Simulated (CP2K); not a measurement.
# C2H3F2 (SMILES [CH2]C(F)F): PM3

Aim: the energy change on altering one bond length of C2H3F2 at PM3, from 2 runs. 

The results are computed with CP2K 2026.2.

5 further runs of the same task are left out: 2 that didn't finish, 3 set aside as unsound or not needed. Runs told in other sessions of the task aren't counted.

**1. The system as given**

C2H3F2 has 7 atoms, charge 0, and is taken as a doublet. SMILES: `[CH2]C(F)F`. The shape is that of a PBE0-D4/def2-TZVP optimisation. This is one conformer, not always the lowest.

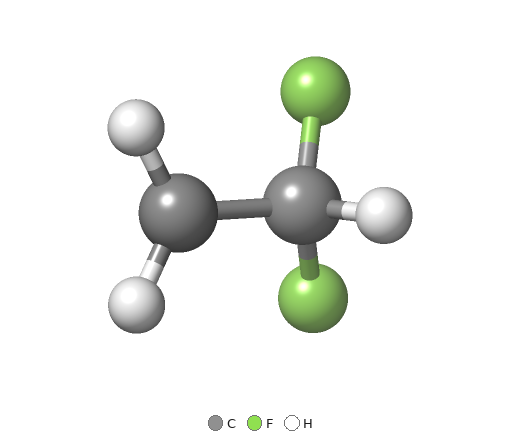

The structure, seen from a chosen angle (carbon grey, fluorine green, hydrogen white).

**2. A single-point energy at PM3**

File calc.inp:

```
&GLOBAL
    PROJECT calc
    RUN_TYPE ENERGY
    PRINT_LEVEL MEDIUM
&END
&FORCE_EVAL
    METHOD QS
    &DFT
        MULTIPLICITY 2
        UNRESTRICTED_KOHN_SHAM T
        # Quickstep
        &QS
            METHOD PM3
            EPS_DEFAULT 1.0E-10
            &SE
                &COULOMB
                    CUTOFF [angstrom] 50
                    RC_RANGE [angstrom] 0
                &END
                &EXCHANGE
                    CUTOFF [angstrom] 50
                    RC_RANGE [angstrom] 0
                &END
            &END
        &END
        # isolated system
        &POISSON
            PERIODIC NONE
            POISSON_SOLVER ANALYTIC
        &END
        # self-consistent field
        &SCF
            SCF_GUESS ATOMIC
            EPS_SCF 1.0E-06
            MAX_SCF 30
            &OT
                MINIMIZER DIIS
                PRECONDITIONER FULL_SINGLE_INVERSE
            &END
            &OUTER_SCF
                EPS_SCF 1.0E-06
                MAX_SCF 8
            &END
        &END
        # extra output
        &PRINT
            &MOMENTS
                PERIODIC F
                REFERENCE COM
                MAX_MOMENT 1
            &END
            &MO_CUBES
                NLUMO 5
                NHOMO -1
                WRITE_CUBE F
            &END
            &HIRSHFELD OFF
            &END
        &END
    &END
    &SUBSYS
        # vacuum box
        &CELL
            ABC 18.4 18.9 18.2
            PERIODIC NONE
        &END
        &COORD
            UNIT bohr
            C     -0.8843918     1.4042555    -0.0474321
            C      0.6591365    -0.9129267    -0.0179524
            F      0.9446741    -1.7846574     2.3863462
            F     -0.4644947    -2.7710944    -1.3963186
            H     -1.9981964     1.8481521    -1.7001866
            H     -0.7105370     2.7433154     1.4841909
            H      2.5694606    -0.6555460    -0.7953857
        &END
        &TOPOLOGY
            &CENTER_COORDINATES
            &END
        &END
    &END
&END
```

On the command line:

```console
$ OMP_NUM_THREADS=1 cp2k.psmp calc.inp > calc.out
```

The program printed:

```text
CP2K| version string:                                       CP2K version 2026.2
 CP2K| Input file name                                                  calc.inp

 GLOBAL| Basis set file name                                           BASIS_SET
 GLOBAL| Potential file name                                           POTENTIAL
 GLOBAL| Coordinate file name                                      __STD_INPUT__
 GLOBAL| Method name                                                        CP2K
 GLOBAL| Project name                                                       calc
 GLOBAL| Run type                                                         ENERGY
 GLOBAL| FFT library                                                       FFTW3
 GLOBAL| Diagonalization library                                       ScaLAPACK
 GLOBAL| Global print level                                               MEDIUM
 GLOBAL| Total number of message passing processes                             1
 GLOBAL| Number of threads for this process                                    1
 GLOBAL| CPU model name                                                  UNKNOWN

 CELL| Volume [angstrom^3]:                                          6329.232000
 CELL| Vector a [angstrom]:      18.400     0.000     0.000   |a| =    18.400000
 CELL| Vector b [angstrom]:       0.000    18.900     0.000   |b| =    18.900000
 CELL| Vector c [angstrom]:       0.000     0.000    18.200   |c| =    18.200000
 CELL| Angle (b,c), alpha [degree]:                                    90.000000
 CELL| Angle (a,c), beta  [degree]:                                    90.000000
 CELL| Angle (a,b), gamma [degree]:                                    90.000000
 CELL| Numerically orthorhombic:                                             YES
 CELL| Periodicity                                                          NONE

 GENERATE|  Preliminary Number of Bonds generated:                             0
 GENERATE|  Achieved consistency in connectivity generation.

                                   2008 - 2015

 SEMIEMPIRICAL|                             Coulomb Integral cutoff/taper values
 SEMIEMPIRICAL| Cutoff [a.u.]                                             94.486
 SEMIEMPIRICAL| Taper  [a.u.]                                             94.486
 SEMIEMPIRICAL| Range  [a.u.]                                              0.000

 SEMIEMPIRICAL|                            Exchange Integral cutoff/taper values
 SEMIEMPIRICAL| Cutoff [a.u.]                                             94.486
 SEMIEMPIRICAL| Taper  [a.u.]                                             94.486
 SEMIEMPIRICAL| Range  [a.u.]                                              0.000

 ATOMIC KIND INFORMATION

  1. Atomic kind: C                                     Number of atoms:       2

     Orbital Basis Set                                             Carbon_STO-6G

       Number of orbital shell sets:                                           2
       Number of orbital shells:                                               2
       Number of primitive Cartesian functions:                               12
       Number of Cartesian basis functions:                                    4
       Number of spherical basis functions:                                    4
       Norm type:                                                              2

     AE Potential information for                                         Carbon
       Gaussian exponent of the core charge distribution:               3.373250
       Electronic configuration (s p d ...):                       2   2   0   0

  2. Atomic kind: F                                     Number of atoms:       2

     Orbital Basis Set                                           Fluorine_STO-6G

       Number of orbital shell sets:                                           2
       Number of orbital shells:                                               2
       Number of primitive Cartesian functions:                               12
       Number of Cartesian basis functions:                                    4
       Number of spherical basis functions:                                    4
       Norm type:                                                              2

     AE Potential information for                                       Fluorine
       Gaussian exponent of the core charge distribution:               3.858025
       Electronic configuration (s p d ...):                       2   5   0   0

  3. Atomic kind: H                                     Number of atoms:       3

     Orbital Basis Set                                           Hydrogen_STO-6G

       Number of orbital shell sets:                                           1
       Number of orbital shells:                                               1
       Number of primitive Cartesian functions:                                6
       Number of Cartesian basis functions:                                    1
       Number of spherical basis functions:                                    1
       Norm type:                                                              2

     AE Potential information for                                       Hydrogen
       Gaussian exponent of the core charge distribution:              12.500000
       Electronic configuration (s p d ...):                       1   0   0   0

 MOLECULE KIND INFORMATION

 All atoms are their own molecule, skipping detailed information

 TOTAL NUMBERS AND MAXIMUM NUMBERS

  Total number of            - Atomic kinds:                                   3
                             - Atoms:                                          7
                             - Shell sets:                                    11
                             - Shells:                                        11
                             - Primitive Cartesian functions:                 66
                             - Cartesian basis functions:                     19
                             - Spherical basis functions:                     19

  Maximum angular momentum of the orbital basis functions:                     1

 MODULE QUICKSTEP: ATOMIC COORDINATES IN ANGSTROM

   Atom Kind Element         X             Y             Z       Z(eff)     Mass
      1    1 C     6      8.580850     10.200450      8.893350   4.0000  12.0107
      2    1 C     6      9.397650      8.974250      8.908950   4.0000  12.0107
      3    2 F     9      9.548750      8.512950     10.181250   7.0000  18.9984
      4    2 F     9      8.803050      7.990950      8.179550   7.0000  18.9984
      5    3 H     1      7.991450     10.435350      8.018750   1.0000   1.0079
      6    3 H     1      8.672850     10.909050      9.703850   1.0000   1.0079
      7    3 H     1     10.408550      9.110450      8.497550   1.0000   1.0079

 SCF PARAMETERS         Density guess:                                    ATOMIC
                        --------------------------------------------------------
                        max_scf:                                              30
                        max_scf_history:                                       0
                        max_diis:                                              4
                        --------------------------------------------------------
                        eps_scf:                                        1.00E-06
                        eps_scf_history:                                0.00E+00
                        eps_diis:                                       0.00E+00
                        eps_eigval:                                     1.00E-05
                        --------------------------------------------------------
                        level_shift [a.u.]:                             0.000000
                        --------------------------------------------------------
                        Outer loop SCF in use
                        No variables optimised in outer loop
                        eps_scf                                         1.00E-06
                        max_scf                                                8
                        No outer loop optimization
                        step_size                                       5.00E-01

 PW_GRID| Information for grid number                                          1
 PW_GRID| Cutoff [a.u.]                                                      1.0
 PW_GRID| spherical cutoff:                                                   NO
 PW_GRID|   Bounds   1             -7       7                Points:          15
 PW_GRID|   Bounds   2             -9       8                Points:          18
 PW_GRID|   Bounds   3             -7       7                Points:          15
 PW_GRID| Volume element (a.u.^3)   10.55         Volume (a.u.^3)     42711.7752
 PW_GRID| Grid span                                                    FULLSPACE

 POISSON| Solver                                                        ANALYTIC
 POISSON| Periodicity                                                       NONE

 Extrapolation method: initial_guess

 Spin 1

 Number of electrons:                                                         13
 Number of occupied orbitals:                                                 13
 Number of molecular orbitals:                                                13

 Spin 2

 Number of electrons:                                                         12
 Number of occupied orbitals:                                                 12
 Number of molecular orbitals:                                                12

 Number of orbital functions:                                                 19
 Number of independent orbital functions:                                     19

 SCF WAVEFUNCTION OPTIMIZATION

  ----------------------------------- OT ---------------------------------------
  Minimizer      : DIIS                : direct inversion
                                         in the iterative subspace
                                         using   7 DIIS vectors
                                         safer DIIS on
  Preconditioner : FULL_SINGLE_INVERSE : inversion of
                                         H + eS - 2*(Sc)(c^T*H*c+const)(Sc)^T
  Precond_solver : DEFAULT
  stepsize       :    0.08000000                  energy_gap     :    0.08000000
  eps_taylor     :   0.10000E-15                  max_taylor     :             4
  ----------------------------------- OT ---------------------------------------

  Step     Update method      Time    Convergence         Total energy    Change
  ------------------------------------------------------------------------------
     1 OT DIIS     0.80E-01    0.0     0.22020219       -38.8487763782 -3.88E+01
     2 OT DIIS     0.80E-01    0.0     0.13733748       -40.2688116322 -1.42E+00
     3 OT DIIS     0.80E-01    0.0     0.09524706       -41.0839220453 -8.15E-01
     4 OT DIIS     0.80E-01    0.0     0.08372154       -41.4598692431 -3.76E-01
     5 OT DIIS     0.80E-01    0.0     0.06651323       -41.9458738780 -4.86E-01
     6 OT DIIS     0.80E-01    0.0     0.04510030       -42.2863106609 -3.40E-01
[... 22 lines of this table left out ...]
    29 OT SD       0.80E-01    0.0     0.01584860       -42.6599280869 -3.47E-02
    30 OT SD       0.80E-01    0.0     0.01365231       -42.6687271861 -8.80E-03

  Leaving inner SCF loop after reaching    30 steps.

  Core-core repulsion energy [eV]:                           1561.60618378136110
  Core Hamiltonian energy [eV]:                             -1950.74024038589027
  Two-electron integral energy [eV]:                        -1543.88211505329900
  Electronic energy [eV]:                                   -2722.68129791253978

  Total energy [eV]:                                        -1161.07511413117868

  Atomic reference energy [eV]:                              1159.95148224125592
  Heat of formation [kcal/mol]:                               -25.91156899598172

  outer SCF iter =    1 RMS gradient =   0.14E-01 energy =        -42.6687271861

  ----------------------------------- OT ---------------------------------------
  Minimizer      : DIIS                : direct inversion
                                         in the iterative subspace
                                         using   7 DIIS vectors
                                         safer DIIS on
  Preconditioner : FULL_SINGLE_INVERSE : inversion of
                                         H + eS - 2*(Sc)(c^T*H*c+const)(Sc)^T
  Precond_solver : DEFAULT
  stepsize       :    0.08000000                  energy_gap     :    0.08000000
  eps_taylor     :   0.10000E-15                  max_taylor     :             4
  ----------------------------------- OT ---------------------------------------

  Step     Update method      Time    Convergence         Total energy    Change
  ------------------------------------------------------------------------------
     1 OT DIIS     0.80E-01    0.0     0.01268243       -42.6754496731 -6.72E-03
     2 OT DIIS     0.80E-01    0.0     0.01207071       -42.6814082964 -5.96E-03
     3 OT DIIS     0.80E-01    0.0     0.00898535       -42.7127098176 -3.13E-02
     4 OT SD       0.80E-01    0.0     0.00633211       -42.7305577384 -1.78E-02
     5 OT DIIS     0.80E-01    0.0     0.00592514       -42.7320302454 -1.47E-03
     6 OT DIIS     0.80E-01    0.0     0.00240456       -42.7432365000 -1.12E-02
[... 15 lines of this table left out ...]
    22 OT DIIS     0.80E-01    0.0     0.00000115       -42.7452792103 -9.41E-10
    23 OT DIIS     0.80E-01    0.0     0.00000084       -42.7452792105 -1.82E-10

  *** SCF run converged in    23 steps ***

  Core-core repulsion energy [eV]:                           1561.60618378136110
  Core Hamiltonian energy [eV]:                             -1958.18301939908747
  Two-electron integral energy [eV]:                        -1533.16273007017639
  Electronic energy [eV]:                                   -2724.76438443417555

  Total energy [eV]:                                        -1163.15820065281468

  Atomic reference energy [eV]:                              1159.95148224125592
  Heat of formation [kcal/mol]:                               -73.94868917212334

  outer SCF iter =    2 RMS gradient =   0.84E-06 energy =        -42.7452792105
  outer SCF loop converged in   2 iterations or   53 steps

 POPULATION ANALYSIS

 # Atom  Element  Kind  Atomic population (alpha,beta)   Net charge  Spin moment
      1     C        1           2.712351     1.523034    -0.235385     1.189316
      2     C        1           1.832014     1.929826     0.238160    -0.097812
      3     F        2           3.579100     3.566346    -0.145446     0.012755
      4     F        2           3.578111     3.567227    -0.145338     0.010883
      5     H        3           0.406118     0.483154     0.110728    -0.077036
      6     H        3           0.406356     0.483442     0.110202    -0.077085
      7     H        3           0.485950     0.446970     0.067080     0.038980
 # Total charge and spin        13.000000    12.000000     0.000000

 SE_DIPOLE| Dipole type                                             non-periodic
 SE_DIPOLE| Moment [a.u.]          -0.21764726      -0.69896655       0.26566584
 SE_DIPOLE| Moment [Debye]         -0.55320409      -1.77659559       0.67525514
 SE_DIPOLE| Derivative [a.u.]       0.00000000       0.00000000       0.00000000

 *** WARNING in qs_scf_post_se.F:140 :: Printing of MO cube files not ***
 *** implemented for Semi-Empirical method.                           ***

 ENERGY| Total FORCE_EVAL ( QS ) energy [hartree]            -42.745279210508215

 MEMORY| Estimated peak process memory [MiB]                                 139

 -------------------------------------------------------------------------------
 ----                             MULTIGRID INFO                            ----
 -------------------------------------------------------------------------------
 total grid count     :           930              cutoff [a.u.]            1.00

 -------------------------------------------------------------------------------
 -                                                                             -
 -                                T I M I N G                                  -
 -                                                                             -
 -------------------------------------------------------------------------------
 SUBROUTINE                       CALLS  ASD         SELF TIME        TOTAL TIME
                                MAXIMUM       AVERAGE  MAXIMUM  AVERAGE  MAXIMUM
 CP2K                                 1  1.0    0.003    0.003    0.816    0.816
 qs_energies                          1  2.0    0.000    0.000    0.809    0.809
 scf_env_do_scf                       1  3.0    0.000    0.000    0.806    0.806
 scf_env_do_scf_inner_loop           53  4.0    0.003    0.003    0.786    0.786
 qs_scf_new_mos                      53  5.0    0.000    0.000    0.727    0.727
 qs_scf_loop_do_ot                   53  6.0    0.000    0.000    0.727    0.727
 ot_scf_mini                         53  7.0    0.001    0.001    0.695    0.695
 dbcsr_multiply_generic            2331 10.2    0.039    0.039    0.627    0.627
 ot_mini                             53  8.0    0.000    0.000    0.482    0.482
 qs_ot_get_derivative               106  9.0    0.000    0.000    0.406    0.406
 make_m2s                          4662 11.2    0.018    0.018    0.260    0.260
 qs_ot_get_derivative_diag           81 10.0    0.001    0.001    0.228    0.228
 multiply_cannon                   2331 11.2    0.109    0.109    0.179    0.179
 qs_ot_get_p                        110  7.9    0.000    0.000    0.154    0.154
 make_images                       4662 12.2    0.050    0.050    0.139    0.139
 -------------------------------------------------------------------------------

 -------------------------------------------------------------------------------
```

It took 1.1 s on 1 thread of Arm Neoverse V1, shared host.

(Part 1 of 2 ends here.)
